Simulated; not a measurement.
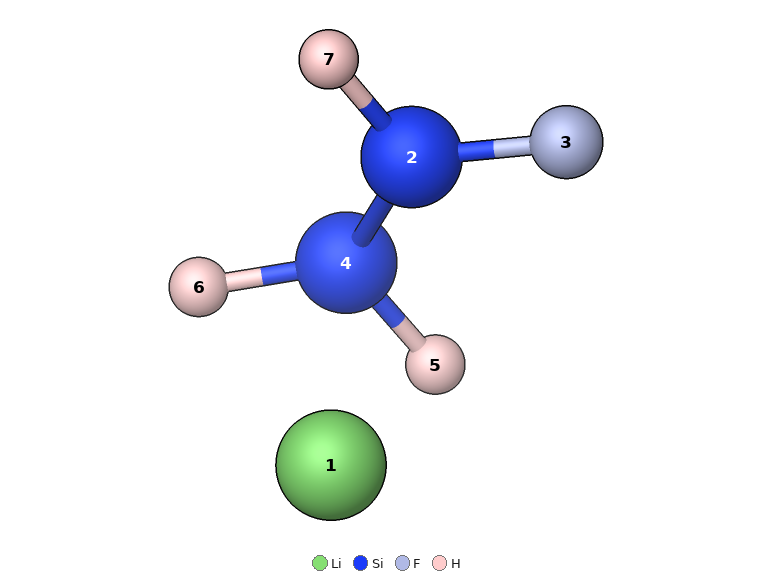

Numbered structure. The species has charge +1 and is a spin singlet. Computed geometry: PBE0-D4/def2-TZVP optimisation. No frequency run is at hand to confirm it as a minimum.

Estimate the angles F3–Si2–Si4, F3–Si2–H7, Si4–Si2–H7, Si2–Si4–H5, Si2–Si4–H6, H5–Si4–H6.

```tsv
angle	degrees
F3–Si2–Si4	121.2
F3–Si2–H7	111.4
Si4–Si2–H7	124.7
Si2–Si4–H5	120.0
Si2–Si4–H6	113.9
H5–Si4–H6	117.4
```

The PBE0-D4/def2-TZVP run behind this (7 atoms in its input) needed 44 s of wall time on 2 threads of Arm Neoverse V1. The host was shared, and the program was a development build.
